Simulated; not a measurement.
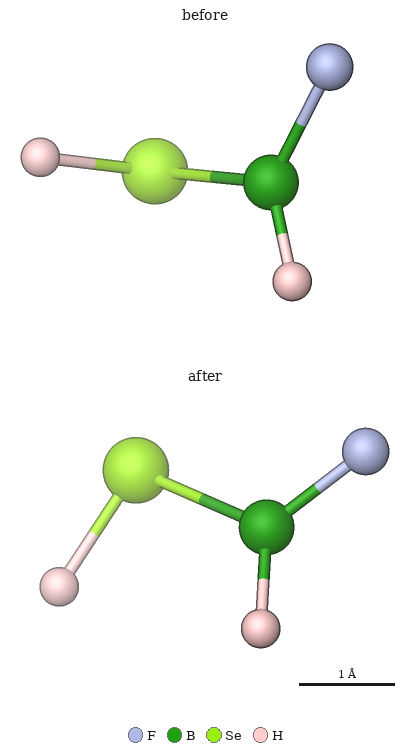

The structure of BH2SeF (coarse preliminary run) before (top) and after (bottom) a relaxation, at one scale.

The picture is a ball-and-stick view, seen at a tilt.

The start comes from a force field.

The calculation used an electronic-structure code, RKS PBE-D4/def2-SVP. (force threshold 0.03 eV/Å; at most 200 steps)

### Describe what moved and what it gained.

After 11 accepted moves (12 points after the start) the energy has fallen by 23.4 kcal/mol. Largest force component: 4.7 eV/Å at the start, 0.0043 eV/Å at the end. The line search rejected the trial step at point 9 of the run, counted from 0. The atom that moves furthest after the best rigid fit is an H atom (0.82 Å). Largest moves by element: H 0.82 Å, Se 0.78 Å, F 0.53 Å, B 0.18 Å. Near-neighbour distances that change, for instance: B–F 1.462 → 1.333 Å, B–H 1.139 → 1.215 Å, B–Se 1.992 → 1.945 Å, H–Se 1.509 → 1.483 Å. Among the angles between lasting bonds that change: Se–B–H 116.6° → 122.4°, F–B–H 123.8° → 119.5°. Among other motions, groups turn about B–Se by about 90°.

Run time: a run of the calculation behind this (5 atoms in its input) took 12 s (wall time) on 2 threads (processor not recorded). The program was a development build.
